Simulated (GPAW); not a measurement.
# Electron bands of ScAs

A single layer of ScAs with a hexagonal cell, 0.1 Å from its lowest to its highest nuclei; a = 4.343 Å in the plane. These bands were calculated in GPAW with the LDA functional (a plane-wave cutoff of 450 eV). Dots are the computed points. Zero is the top of the valence band.

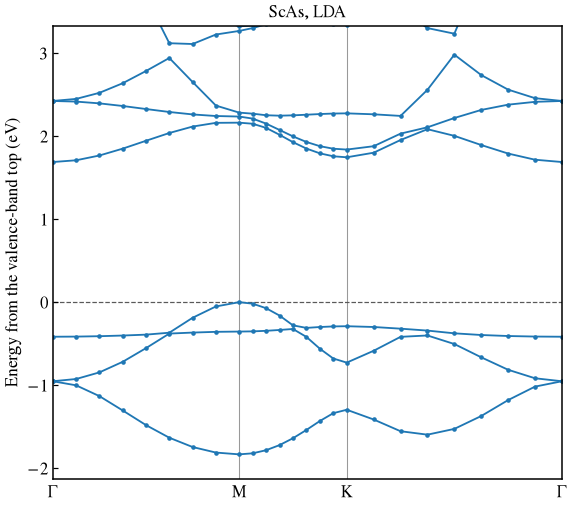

On the lines shown, the highest filled state is at M, the lowest empty one at Γ. That makes an indirect gap of 1.69 eV. Vertical transitions start at 2.04 eV, at K. The top valence bands (3 of them) reach down to −1.8 eV. LDA as a rule gives too small a gap, so the measured one is probably larger. Spin–orbit coupling isn't included.

| point | highest filled (eV) | lowest empty (eV) | difference (eV) |
| --- | --- | --- | --- |
| Γ | −0.42 | 1.69 | 2.11 |
| M | 0.00 | 2.16 | 2.16 |
| K | −0.29 | 1.75 | 2.04 |

Measured cost of this study's runs, whether or not they are used above (GPAW, LDA, ScAs, 2 atoms, cutoff 450 eV), all on 4 MPI ranks of Arm Neoverse V2, shared host:

| run | k-mesh | wall time |
| --- | --- | --- |
| SCF | 9×9×1 | 5.7 s |
| bands | – | 8.7 s |

Each time is that of one step. Some steps read the files of earlier runs, which need not all be listed here.
